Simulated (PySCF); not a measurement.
## NMR shielding calculation of C2H3F3O2S

C2H3F3O2S, SMILES CS(=O)(=O)C(F)(F)F, computed with GIAO PBE0/pcSseg-1 NMR shielding, non-relativistic, gas phase (PySCF 2.14.0).

The geometry comes from this level: GFN2-xTB. It belongs to a series of runs on one base structure; here: PBE0/pcSseg-1; grid level 3; damp 0.1. Figures and captions count atoms from 1; the log counts them from 0 in places.

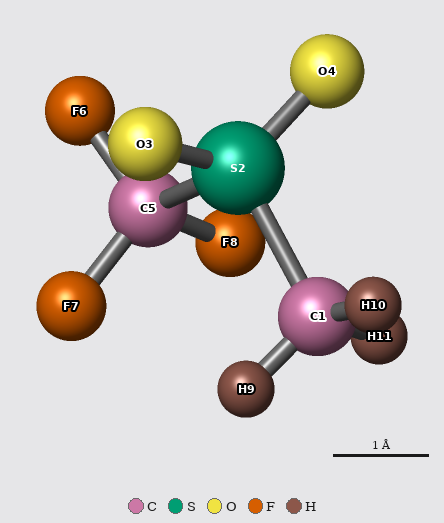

Fig. 1: The structure as given in the input (ball-and-stick view, seen at a tilt; atoms are numbered from 1 in the order of the input). Bond lengths as drawn: C–F 1.32 to 1.33 Å, C–H 1.08 Å, C–S 1.80 to 1.89 Å and O–S 1.42 Å.

Summary:

- outcome: converged
- total energy: −925.383309 hartree
- HOMO: −9.16 eV
- LUMO: 0.45 eV
- dipole moment: 3.76 D
- isotropic shielding, C: 55.8 to 144.8 ppm
- isotropic shielding, S: 199.2 ppm
- isotropic shielding, O: 126.4 to 126.6 ppm
- isotropic shielding, F: 262.3 to 270.2 ppm
- isotropic shielding, H: 28.8 to 28.9 ppm
- hardware: 1 CPU thread, shared host
- wall time: 32 s
- peak memory: 0.78 GiB

Notes:

Settings chosen away from the usual ones: PBE0/pcSseg-1; grid level 3; damp 0.1.

Input file:
```
{"job": {"kind": "nmr", "xc": "PBE0", "basis": "pcSseg-1", "pop": false, "scf": {"damp": 0.1}, "grid": 3}, "charge": 0, "multiplicity": 1}
C     -1.306571    -0.345169    -0.578059
S     -0.102032    -0.413903     0.757485
O     -0.571865     0.301496     1.896711
O      0.399077    -1.738340     0.916108
C      1.303406     0.613559     0.012062
F      2.333979     0.715021     0.830507
F      0.850622     1.834188    -0.275903
F      1.702813     0.050176    -1.128444
H     -1.566270     0.692628    -0.742977
H     -2.175703    -0.908079    -0.259003
H     -0.862030    -0.798906    -1.454448
```

The first line tells a small driver script what to run in PySCF; the rest is the geometry in Å.

Command:
```bash
OMP_NUM_THREADS=1 python <driver script> task.json out
```

What the program printed:
```
damping 0.10 in the first 6 cycles
final grid: 147496 points
cycle   1  E = -924.9996396535  dE =  2.083e+00  |g| = 1.460e+00  |ddm| = 3.225e+00
cycle   2  E = -924.2843244652  dE =  7.153e-01  |g| = 2.486e+00  |ddm| = 2.681e+00
cycle   3  E = -923.5653642245  dE =  7.190e-01  |g| = 3.229e+00  |ddm| = 3.564e+00
cycle   4  E = -915.6469516550  dE =  7.918e+00  |g| = 6.327e+00  |ddm| = 7.069e+00
cycle   5  E = -896.5138989793  dE =  1.913e+01  |g| = 9.800e+00  |ddm| = 1.793e+01
cycle   6  E = -836.6807907215  dE =  5.983e+01  |g| = 1.522e+01  |ddm| = 2.324e+01
cycle   7  E = -636.2222639895  dE =  2.005e+02  |g| = 2.487e+01  |ddm| = 2.549e+01
cycle   8  E = -871.9707680664  dE = -2.357e+02  |g| = 9.320e+00  |ddm| = 3.529e+01
cycle   9  E = -843.0555435390  dE =  2.892e+01  |g| = 1.457e+01  |ddm| = 3.578e+01
cycle  10  E = -893.8594402888  dE = -5.080e+01  |g| = 1.003e+01  |ddm| = 1.304e+01
cycle  11  E = -900.0122077210  dE = -6.153e+00  |g| = 8.745e+00  |ddm| = 5.353e+00
cycle  12  E = -913.0952117916  dE = -1.308e+01  |g| = 5.853e+00  |ddm| = 1.198e+01
cycle  13  E = -917.2971624092  dE = -4.202e+00  |g| = 5.370e+00  |ddm| = 1.173e+01
cycle  14  E = -925.0951952911  dE = -7.798e+00  |g| = 1.135e+00  |ddm| = 1.235e+01
cycle  15  E = -925.1925368335  dE = -9.734e-02  |g| = 9.915e-01  |ddm| = 1.397e+00
cycle  16  E = -925.3686336304  dE = -1.761e-01  |g| = 2.836e-01  |ddm| = 9.094e-01
cycle  17  E = -925.3790283212  dE = -1.039e-02  |g| = 1.549e-01  |ddm| = 2.918e-01
cycle  18  E = -925.3829513138  dE = -3.923e-03  |g| = 4.445e-02  |ddm| = 1.312e-01
cycle  19  E = -925.3832743857  dE = -3.231e-04  |g| = 1.345e-02  |ddm| = 3.774e-02
cycle  20  E = -925.3833076206  dE = -3.323e-05  |g| = 2.470e-03  |ddm| = 1.081e-02
cycle  21  E = -925.3833086200  dE = -9.995e-07  |g| = 7.790e-04  |ddm| = 1.928e-03
cycle  22  E = -925.3833087194  dE = -9.932e-08  |g| = 3.540e-04  |ddm| = 7.306e-04
cycle  23  E = -925.3833087395  dE = -2.011e-08  |g| = 1.484e-04  |ddm| = 3.401e-04
cycle  24  E = -925.3833087432  dE = -3.746e-09  |g| = 2.523e-05  |ddm| = 1.303e-04
cycle  25  E = -925.3833087433  dE = -7.344e-11  |g| = 1.655e-05  |ddm| = 3.136e-05
converged SCF energy = -925.3833087433

GIAO shielding tensors (ppm)
atom      isotropic    diamagn.    paramagn.     s11        s22        s33       span
  0 C      144.832     257.102    -112.270    118.339    125.279    190.878     72.538
  1 S      199.231    1051.289    -852.058     47.961    178.090    371.643    323.682
  2 O      126.553     397.769    -271.216     61.781    119.855    198.022    136.241
  3 O      126.445     397.764    -271.318     61.497    119.813    198.026    136.529
  4 C       55.811     249.174    -193.363     49.415     58.946     59.073      9.658
  5 F      270.186     469.773    -199.588    209.563    254.726    346.268    136.705
  6 F      262.343     474.212    -211.869    193.245    245.663    348.122    154.877
  7 F      262.325     474.194    -211.870    193.241    245.685    348.048    154.806
  8 H       28.894      30.840      -1.947     25.349     27.824     33.509      8.160
  9 H       28.757      28.641       0.116     26.283     26.356     33.631      7.349
 10 H       28.901      30.835      -1.935     25.362     27.812     33.528      8.166
```

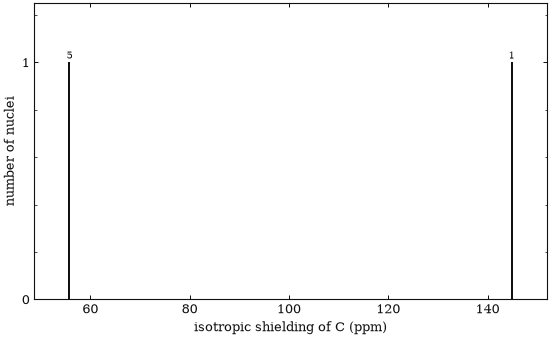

Fig. 2: Isotropic shieldings of the carbon nuclei in this fixed geometry, labelled by atom number; shielding grows to the right, so chemical shift grows to the left. The least shielded is C5 (55.8 ppm), the most shielded C1 (144.8 ppm).

Hardware: one thread of Arm Neoverse V1. The machine was shared with other jobs.
